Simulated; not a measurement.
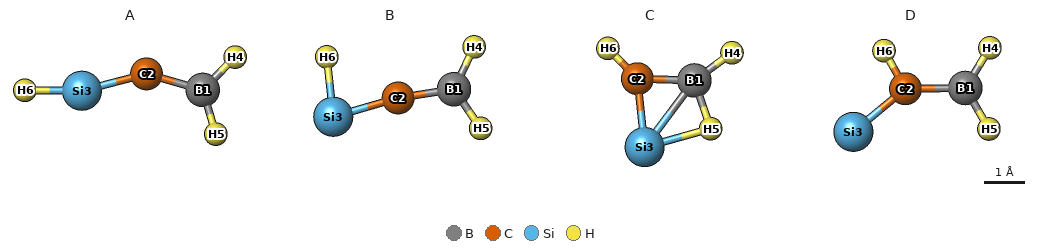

4 geometries from one relaxation of CH3BSi, in shuffled order. The picture is a ball-and-stick view, seen face on.

All numbers below come from RKS PBE0-D4/def2-TZVP. (force threshold 0.005 eV/Å; at most 200 steps)

**Order the frames from highest to lowest energy.**

A, B, D, C. They are steps 0, 9, 22, 34, at +2.996 eV, +2.129 eV, +1.041 eV relative to the last. Over 32 accepted moves (34 points after the start) the energy falls by 2.996 eV. Largest force component: 3 eV/Å at the start, 0.0019 eV/Å at the end. The line search rejected the trial steps at points 15, 19 of the run, counted from 0. The largest move after the best rigid fit is that of H6, 1.93 Å. By element the largest moves are H 1.93 Å, Si 1.80 Å, B 0.76 Å, C 0.75 Å. Some distances before and after: C2–H6 3.121 → 1.076 Å, Si3–H5 3.576 → 1.741 Å, Si3–H6 1.451 → 2.685 Å, B1–Si3 3.069 → 2.120 Å. New bonds form: C2–H6 (3.12 → 1.08 Å), Si3–H5 (3.58 → 1.74 Å). Bonds break: Si3–H6 (1.45 → 2.69 Å). Among the angles between lasting bonds that change: B1–C2–Si3 149.2° → 82.3°, C2–B1–H4 118.5° → 141.7°, C2–B1–H5 122.3° → 110.2°.

The PBE0-D4/def2-TZVP relaxation behind this (6 atoms in its input) took 54 s of wall time on 2 threads of Arm Neoverse V1. Launch command: `dft run in.yaml --threads 2 --pin off --events-out ev --progress --plain --max-ram 4352MiB`. The host was shared with other jobs. The program was a development build.
